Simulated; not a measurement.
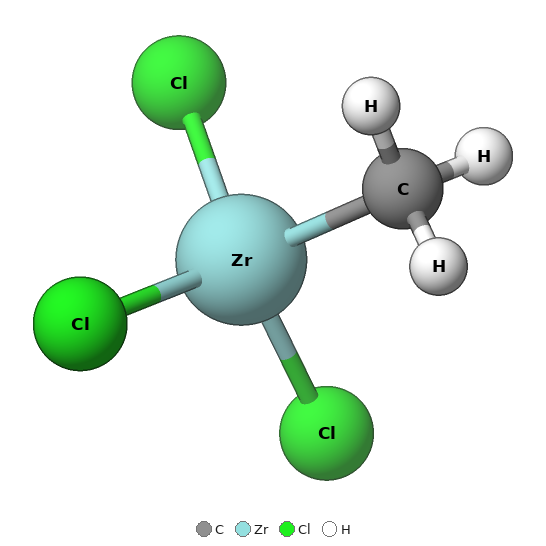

The structure as it stands in the input.

Input:

```yaml
crystal:
  periodic: [false, false, false]
  atoms:
    - {symbol: C, position_ang: [-0.923864, -0.145049, 0.714539]}
    - {symbol: Zr, position_ang: [0.783994, 0.123087, -0.606292]}
    - {symbol: Cl, position_ang: [2.513850, -1.100424, 0.360464]}
    - {symbol: Cl, position_ang: [0.108849, -0.717448, -2.670642]}
    - {symbol: Cl, position_ang: [1.188859, 2.416329, -0.637706]}
    - {symbol: H, position_ang: [-0.692107, 0.226332, 1.719212]}
    - {symbol: H, position_ang: [-1.187284, -1.206290, 0.787953]}
    - {symbol: H, position_ang: [-1.792296, 0.403462, 0.332472]}
basis:
  gaussian: {orbitals: def2-SVP}
hamiltonian: {xc: {name: PBE}, dispersion: d3bjatm}
md: {timestep: 0.5 fs, n_steps: 50, ensemble: nvt_nose_hoover, temperature: 1500, initial_velocities: maxwell_boltzmann, seed: 939}
```

It was started with:

```sh
dft run in.yaml --threads 4 --pin off --events-out ev --progress --plain --max-ram 10444MiB
```

What the program printed (its end):

```
mean field -39911.33684541 eV, -1466.7145761929 hartree, gradient 1.8e-5 eV, S^2 0.000000; 1 other end points of the search recorded, 0 dependent functions left out
the calculation of the forces begins
reference -39911.33693313 eV, -1466.7145794167 hartree; 36, 36 occupied and 78, 78 virtual orbitals, 1195 factors
md step    50: t =    25.00 fs  T =   760.7 K  F+E_penalty+E_count = -39911.57168975 eV  E_kin = 0.589931 eV  conserved = -39910.99106398 eV  (30 SCF iters, 3 dispersion substeps)
Total energy: -39911.57177748 eV, -1466.7232097872 hartree
Atom 0 at    -1.069574     0.063349     0.644645 Å, force     1.259306     1.810778    -2.423494 eV/Å
Atom 1 at     0.778132     0.066412    -0.650605 Å, force    -0.031836     0.504016     0.434970 eV/Å
Atom 2 at     2.669899    -1.068287     0.435473 Å, force    -1.208557     0.533191    -0.618025 eV/Å
Atom 3 at     0.004550    -0.788335    -2.766552 Å, force     0.432212     0.375232     0.821524 eV/Å
Atom 4 at     1.204677     2.491434    -0.473327 Å, force    -0.165181    -1.368455    -0.342313 eV/Å
Atom 5 at    -0.626708     0.994865     1.065839 Å, force    -0.072639     0.302730     0.385266 eV/Å
Atom 6 at    -1.146948    -0.616957     1.440290 Å, force    -0.536769    -1.585884     1.449318 eV/Å
Atom 7 at    -2.007561     0.412781     0.130635 Å, force     0.323465    -0.571608     0.292754 eV/Å
Dipole moment:    -0.260485    -0.075042     0.121914 e Å
```

The run converged.

Run time: the run behind this (8 atoms in its input) took 73 s (wall time) on 4 threads of Arm Neoverse V1. The host was shared with other jobs. The program was a development build.
